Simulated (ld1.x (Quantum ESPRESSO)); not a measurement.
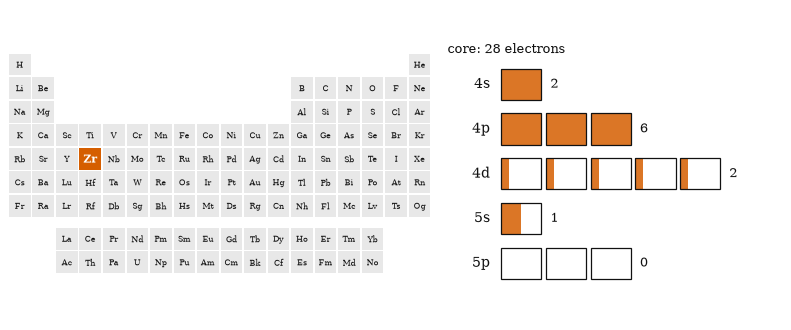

Left, the place of zirconium in the periodic table; right, the valence shells of the reference configuration: a box for each of the 2l + 1 orbitals, shaded by the share of the shell that is filled, with the electron count at the right.

**Pseudopotential generation for Zr (part 1 of 2)**

- system: zirconium (Zr, Z = 40), core [Ar] 3d10, reference valence 4s2 4p6 4d2 5s1 5p0 (an ion of charge +1), valence charge 12.
- method: PAW potential, LDA (PZ), scalar-relativistic, made with ld1.x (Quantum ESPRESSO) 7.5

Log:
```
     Program LD1 v.7.5
     --------------------------- All-electron run ----------------------------

     Zr
     scalar relativistic calculation

     atomic number is 40.00
     dft =PZ   lsd =0 sic =0 latt =0  beta=0.20 tr2=1.0E-14
     Exchange-correlation= PZ
                           (   1   1   0   0   0   0   0)
     mesh =1225 r(mesh) = 100.59681 a.u. xmin = -7.00 dx = 0.01250
     1 Ry =  13.60569312 eV, c = 137.03599908

     n l     nl                  e(Ry)          e(Ha)          e(eV)
     1 0     1S 1( 2.00)     -1308.7141      -654.3570    -17805.9623
     2 0     2S 1( 2.00)      -181.8043       -90.9021     -2473.5734
     2 1     2P 1( 6.00)      -162.3094       -81.1547     -2208.3325
     3 0     3S 1( 2.00)       -30.1647       -15.0824      -410.4120
     3 1     3P 1( 6.00)       -23.8146       -11.9073      -324.0135
     4 0     4S 1( 2.00)        -4.5032        -2.2516       -61.2688
     4 1     4P 1( 6.00)        -2.8850        -1.4425       -39.2519
     3 2     3D 1(10.00)       -13.3559        -6.6779      -181.7157
     4 2     4D 1( 2.00)        -0.7488        -0.3744       -10.1878
     5 0     5S 1( 1.00)        -0.7514        -0.3757       -10.2234
     5 1     5P 1( 0.00)        -0.4733        -0.2366        -6.4391

     final scf error:  2.5E-15 reached in  34 iterations

     Etot =   -7188.652329 Ry,   -3594.326165 Ha,  -97806.597558 eV

     Ekin =    7389.314207 Ry,    3694.657104 Ha,  100536.741491 eV
     Encl =  -17298.341892 Ry,   -8649.170946 Ha, -235355.931325 eV
     Eh   =    2939.858526 Ry,    1469.929263 Ha,   39998.812935 eV
     Exc  =    -219.483170 Ry,    -109.741585 Ha,   -2986.220658 eV

     normalization and overlap integrals

     s(1S/1S) =  1.000000  <r> =   0.0371  <r2> =    0.0019  r(max) =   0.0241
     s(2S/2S) =  1.000000  <r> =   0.1628  <r2> =    0.0312  r(max) =   0.1368
     s(2P/2P) =  1.000000  <r> =   0.1418  <r2> =    0.0246  r(max) =   0.1093
     s(3S/3S) =  1.000000  <r> =   0.4594  <r2> =    0.2420  r(max) =   0.4111
     s(3P/3P) =  1.000000  <r> =   0.4628  <r2> =    0.2497  r(max) =   0.4010
     s(4S/4S) =  1.000000  <r> =   1.2116  <r2> =    1.6667  r(max) =   1.0764
     s(4P/4P) =  1.000000  <r> =   1.3674  <r2> =    2.1484  r(max) =   1.1748
     s(3D/3D) =  1.000000  <r> =   0.4528  <r2> =    0.2481  r(max) =   0.3451
     s(4D/4D) =  1.000000  <r> =   2.1419  <r2> =    5.5684  r(max) =   1.5859
     s(5S/5S) =  1.000000  <r> =   3.3916  <r2> =   12.9728  r(max) =   2.9628
     s(5P/5P) =  1.000000  <r> =   4.2106  <r2> =   20.0460  r(max) =   3.6642

     ------------------------ End of All-electron run ------------------------

     --------------------- Generating PAW atomic setup --------------------

      Generating local potential from pseudized AE potential:
      Matching radius rcloc =   1.6500

      Local pseudo, rcloc= 1.667 Estimated cut-off energy=     8.71 Ry

      Computing core charge for nlcc:

       r > 1.71 : true rho core
      Core charge pseudized with two Bessel functions
      Integrated core pseudo-charge :   0.24
      Wfc-us  4S rcutus= 2.195  Estimated cut-off energy=    11.70 Ry
      Wfc-us  5S rcutus= 2.195  Estimated cut-off energy=    24.06 Ry
      Wfc-us  4P rcutus= 2.487  Estimated cut-off energy=    14.07 Ry
      Wfc-us  5P rcutus= 2.487  Estimated cut-off energy=    26.61 Ry
      Wfc-us  4D rcutus= 2.195  Estimated cut-off energy=    23.69 Ry
      Wfc-us  4D rcutus= 2.195  Estimated cut-off energy=    36.77 Ry

     Required augmentation: BG   radius:    1.300000
     Message from routine us2paw:
     WARNING: using Bloechl style augmentation functions is not a good idea, as analytical overlap are not implemented in pwscf: use BESSEL or GAUSS instead.
     Message from routine us2paw:
     WARNING: using Bloechl style augmentation functions is not a good idea, as analytical overlap are not implemented in pwscf: use BESSEL or GAUSS instead.
     Message from routine us2paw:
     WARNING: using Bloechl style augmentation functions is not a good idea, as analytical overlap are not implemented in pwscf: use BESSEL or GAUSS instead.
     Message from routine us2paw:
     WARNING: using Bloechl style augmentation functions is not a good idea, as analytical overlap are not implemented in pwscf: use BESSEL or GAUSS instead.
     Message from routine us2paw:
     WARNING: using Bloechl style augmentation functions is not a good idea, as analytical overlap are not implemented in pwscf: use BESSEL or GAUSS instead.
     Message from routine us2paw:
     WARNING: using Bloechl style augmentation functions is not a good idea, as analytical overlap are not implemented in pwscf: use BESSEL or GAUSS instead.
     Message from routine us2paw:
     WARNING: using Bloechl style augmentation functions is not a good idea, as analytical overlap are not implemented in pwscf: use BESSEL or GAUSS instead.
     Message from routine us2paw:
     WARNING: using Bloechl style augmentation functions is not a good idea, as analytical overlap are not implemented in pwscf: use BESSEL or GAUSS instead.
     Message from routine us2paw:
     WARNING: using Bloechl style augmentation functions is not a good idea, as analytical overlap are not implemented in pwscf: use BESSEL or GAUSS instead.
     Message from routine us2paw:
     WARNING: using Bloechl style augmentation functions is not a good idea, as analytical overlap are not implemented in pwscf: use BESSEL or GAUSS instead.
     Message from routine us2paw:
     WARNING: using Bloechl style augmentation functions is not a good idea, as analytical overlap are not implemented in pwscf: use BESSEL or GAUSS instead.
     Message from routine us2paw:
     WARNING: using Bloechl style augmentation functions is not a good idea, as analytical overlap are not implemented in pwscf: use BESSEL or GAUSS instead.
     Message from routine us2paw:
     WARNING: using Bloechl style augmentation functions is not a good idea, as analytical overlap are not implemented in pwscf: use BESSEL or GAUSS instead.
     Message from routine us2paw:
     WARNING: using Bloechl style augmentation functions is not a good idea, as analytical overlap are not implemented in pwscf: use BESSEL or GAUSS instead.
     Message from routine us2paw:
     WARNING: using Bloechl style augmentation functions is not a good idea, as analytical overlap are not implemented in pwscf: use BESSEL or GAUSS instead.
     Message from routine us2paw:
     WARNING: using Bloechl style augmentation functions is not a good idea, as analytical overlap are not implemented in pwscf: use BESSEL or GAUSS instead.
     Message from routine us2paw:
     WARNING: using Bloechl style augmentation functions is not a good idea, as analytical overlap are not implemented in pwscf: use BESSEL or GAUSS instead.
     Message from routine us2paw:
     WARNING: using Bloechl style augmentation functions is not a good idea, as analytical overlap are not implemented in pwscf: use BESSEL or GAUSS instead.
     Message from routine us2paw:
     WARNING: using Bloechl style augmentation functions is not a good idea, as analytical overlap are not implemented in pwscf: use BESSEL or GAUSS instead.
     Message from routine us2paw:
     WARNING: using Bloechl style augmentation functions is not a good idea, as analytical overlap are not implemented in pwscf: use BESSEL or GAUSS instead.
     Message from routine us2paw:
     WARNING: using Bloechl style augmentation functions is not a good idea, as analytical overlap are not implemented in pwscf: use BESSEL or GAUSS instead.
     Message from routine us2paw:
     WARNING: using Bloechl style augmentation functions is not a good idea, as analytical overlap are not implemented in pwscf: use BESSEL or GAUSS instead.
     Message from routine us2paw:
     WARNING: using Bloechl style augmentation functions is not a good idea, as analytical overlap are not implemented in pwscf: use BESSEL or GAUSS instead.
     Message from routine us2paw:
     WARNING: using Bloechl style augmentation functions is not a good idea, as analytical overlap are not implemented in pwscf: use BESSEL or GAUSS instead.
     Message from routine us2paw:
     WARNING: using Bloechl style augmentation functions is not a good idea, as analytical overlap are not implemented in pwscf: use BESSEL or GAUSS instead.
     Message from routine us2paw:
     WARNING: using Bloechl style augmentation functions is not a good idea, as analytical overlap are not implemented in pwscf: use BESSEL or GAUSS instead.
     Gaussians generated with zeta:    18.308524

     Estimated PAW energy = -298.145452 Ryd

     The PAW screened D coefficients
     4.36483     4.65050     0.00000     0.00000     0.00000     0.00000
     4.65050     3.33922     0.00000     0.00000     0.00000     0.00000
     0.00000     0.00000    -0.88697     1.34096     0.00000     0.00000
     0.00000     0.00000     1.34096     1.20177     0.00000     0.00000
     0.00000     0.00000     0.00000     0.00000    -0.06843     0.02666
     0.00000     0.00000     0.00000     0.00000     0.02666     0.03580

     The PAW descreened D coefficients (US)
     1.48936    -3.82686     0.00000     0.00000     0.00000     0.00000
    -3.82686    -4.33564     0.00000     0.00000     0.00000     0.00000
     0.00000     0.00000     9.11729    -3.92655     0.00000     0.00000
     0.00000     0.00000    -3.92655    -7.41819     0.00000     0.00000
     0.00000     0.00000     0.00000     0.00000     2.00122     1.41890
     0.00000     0.00000     0.00000     0.00000     1.41890     0.88430

     ------------------- End of pseudopotential generation -------------------

     --------------------------- All-electron run ----------------------------

     Zr
     scalar relativistic calculation

     atomic number is 40.00
     dft = SLA  PZ   NOGX NOGC   lsd =0 sic =0 latt =0  beta=0.20 tr2=1.0E-14
     Exchange-correlation=  SLA  PZ   NOGX NOGC
                           (   1   1   0   0   0   0   0)
     mesh =1225 r(mesh) = 100.59681 a.u. xmin = -7.00 dx = 0.01250
     1 Ry =  13.60569312 eV, c = 137.03599908

     n l     nl                  e(Ry)          e(Ha)          e(eV)
     1 0     1S 1( 2.00)     -1308.7141      -654.3570    -17805.9623
     2 0     2S 1( 2.00)      -181.8043       -90.9021     -2473.5734
     2 1     2P 1( 6.00)      -162.3094       -81.1547     -2208.3325
     3 0     3S 1( 2.00)       -30.1647       -15.0824      -410.4120
     3 1     3P 1( 6.00)       -23.8146       -11.9073      -324.0135
     4 0     4S 1( 2.00)        -4.5032        -2.2516       -61.2688
     4 1     4P 1( 6.00)        -2.8850        -1.4425       -39.2519
     3 2     3D 1(10.00)       -13.3559        -6.6779      -181.7157
     4 2     4D 1( 2.00)        -0.7488        -0.3744       -10.1878
     5 0     5S 1( 1.00)        -0.7514        -0.3757       -10.2234
     5 1     5P 1( 0.00)        -0.4733        -0.2366        -6.4391

     final scf error:  2.5E-15 reached in  34 iterations

     Etot =   -7188.652329 Ry,   -3594.326165 Ha,  -97806.597558 eV

     Ekin =    7389.314207 Ry,    3694.657104 Ha,  100536.741491 eV
     Encl =  -17298.341892 Ry,   -8649.170946 Ha, -235355.931325 eV
     Eh   =    2939.858526 Ry,    1469.929263 Ha,   39998.812935 eV
     Exc  =    -219.483170 Ry,    -109.741585 Ha,   -2986.220658 eV

     normalization and overlap integrals

     s(1S/1S) =  1.000000  <r> =   0.0371  <r2> =    0.0019  r(max) =   0.0241
     s(2S/2S) =  1.000000  <r> =   0.1628  <r2> =    0.0312  r(max) =   0.1368
     s(2P/2P) =  1.000000  <r> =   0.1418  <r2> =    0.0246  r(max) =   0.1093
     s(3S/3S) =  1.000000  <r> =   0.4594  <r2> =    0.2420  r(max) =   0.4111
     s(3P/3P) =  1.000000  <r> =   0.4628  <r2> =    0.2497  r(max) =   0.4010
     s(4S/4S) =  1.000000  <r> =   1.2116  <r2> =    1.6667  r(max) =   1.0764
     s(4P/4P) =  1.000000  <r> =   1.3674  <r2> =    2.1484  r(max) =   1.1748
     s(3D/3D) =  1.000000  <r> =   0.4528  <r2> =    0.2481  r(max) =   0.3451
     s(4D/4D) =  1.000000  <r> =   2.1419  <r2> =    5.5684  r(max) =   1.5859
     s(5S/5S) =  1.000000  <r> =   3.3916  <r2> =   12.9728  r(max) =   2.9628
     s(5P/5P) =  1.000000  <r> =   4.2106  <r2> =   20.0460  r(max) =   3.6642

     ------------------------ End of All-electron run ------------------------

     Computing logarithmic derivative in   2.69767
     Computing logarithmic derivative in   2.69767
     Computing the partial wave expansion
     R is outside the sphere for l=    0 j= 0.00
     R is outside the sphere for l=    0 j= 0.00
     R is outside the sphere for l=    1 j= 0.00
     R is outside the sphere for l=    1 j= 0.00
     R is outside the sphere for l=    2 j= 0.00
     R is outside the sphere for l=    2 j= 0.00

     ---------------------- Testing the pseudopotential ----------------------

     Zr
     scalar relativistic calculation

     atomic number is 40.00   valence charge is 12.00
     dft = SLA  PZ   NOGX NOGC   lsd =0 sic =0 latt =0  beta=0.20 tr2=1.0E-14
     mesh =1225 r(mesh) = 100.59681 xmin = -7.00 dx = 0.01250

     n l     nl             e AE (Ry)        e PS (Ry)    De AE-PS (Ry)
     1 0     4S   1( 2.00)       -4.50318       -4.50314       -0.00003
     2 1     4P   1( 6.00)       -2.88496       -2.88493       -0.00004
     3 2     4D   1( 2.00)       -0.74879       -0.74877       -0.00002
     2 0     5S   1( 1.00)       -0.75141       -0.75141        0.00000
     3 1     5P   1( 0.00)       -0.47326       -0.47327        0.00000

     eps = 2.0E-16  iter = 14

     Etot =   -7188.652329 Ry,   -3594.326165 Ha,  -97806.597558 eV
     Etotps =  -298.145450 Ry,    -149.072725 Ha,   -4056.475501 eV

     Ekin =     137.877605 Ry,      68.938802 Ha,    1875.920376 eV
     Encl =    -284.880663 Ry,    -142.440332 Ha,   -3875.998879 eV
     Ehrt =      68.340970 Ry,      34.170485 Ha,     929.826259 eV
     Ecxc =    -219.483361 Ry,    -109.741681 Ha,   -2986.223256 eV
     (Ecc =      -0.129366 Ry,      -0.064683 Ha,      -1.760109 eV)

     ---------------------- End of pseudopotential test ----------------------
```

Output of the test run (extracts):
```
     ---------------------- Testing the pseudopotential ----------------------

     Zr
     scalar relativistic calculation

     atomic number is 40.00   valence charge is 12.00
     dft =SLA  PZ   NOGX NOGC   lsd =0 sic =0 latt =0  beta=0.20 tr2=1.0E-14
     mesh =1225 r(mesh) = 100.59681 xmin = -7.00 dx = 0.01250

     n l     nl             e AE (Ry)        e PS (Ry)    De AE-PS (Ry)
     1 0     4S   1( 2.00)       -4.50318       -4.50314       -0.00003
     2 1     4P   1( 6.00)       -2.88496       -2.88493       -0.00004
     3 2     4D   1( 2.00)       -0.74879       -0.74877       -0.00002
     2 0     5S   1( 1.00)       -0.75141       -0.75141        0.00000
     3 1     5P   1( 0.00)       -0.47326       -0.47327        0.00000

     eps = 3.2E-15  iter = 14

     Etot =   -7188.652329 Ry,   -3594.326165 Ha,  -97806.597558 eV
     Etotps =  -298.145450 Ry,    -149.072725 Ha,   -4056.475500 eV

     Ekin =     137.877604 Ry,      68.938802 Ha,    1875.920373 eV
     Encl =    -284.880663 Ry,    -142.440331 Ha,   -3875.998876 eV
     Ehrt =      68.340969 Ry,      34.170485 Ha,     929.826259 eV
     Ecxc =    -219.483361 Ry,    -109.741681 Ha,   -2986.223256 eV
     (Ecc =      -0.129366 Ry,      -0.064683 Ha,      -1.760109 eV)

     ---------------------- End of pseudopotential test ----------------------
```

(Continued in part 2.) Outcome of the run: generated, but the overlap operator is not positive, so unusable.

Run time: the calculation behind this took 2.4 s (wall time) on one thread (processor not recorded).
